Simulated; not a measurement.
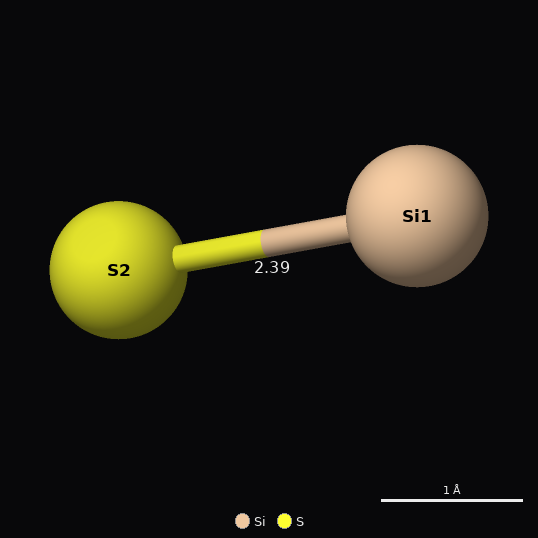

The species is neutral and a spin singlet. Geometry: a fixed input geometry, not necessarily a minimum. Basis: cc-pV(T+d)Z. Computed at fixed atoms with the program. R, U and RO name restricted, unrestricted and restricted open-shell orbitals; core potentials come with def2 and Stuttgart sets past Kr, some runs use density fitting (about 1 meV), and each entry rests on the lowest determinant that the runs found.

```xyz
2
charge 0, multiplicity 1
Si    0.0000    0.0000   -1.1960
S     0.0000    0.0000    1.1960
```

Give total energies (hartree) and correlation energies for R-BCCD(T) (10 frozen); R-CCSD(T) (10 frozen); U-BCCD(T) (10 frozen); U-CCSD(T) (10 frozen).

```
               method  energy (Eh)  correlation (mEh)
U-BCCD(T) (10 frozen)    -686.7503                  –
R-BCCD(T) (10 frozen)    -686.7503                  –
R-CCSD(T) (10 frozen)    -686.7503             -323.9
U-CCSD(T) (10 frozen)    -686.7503             -323.9
```
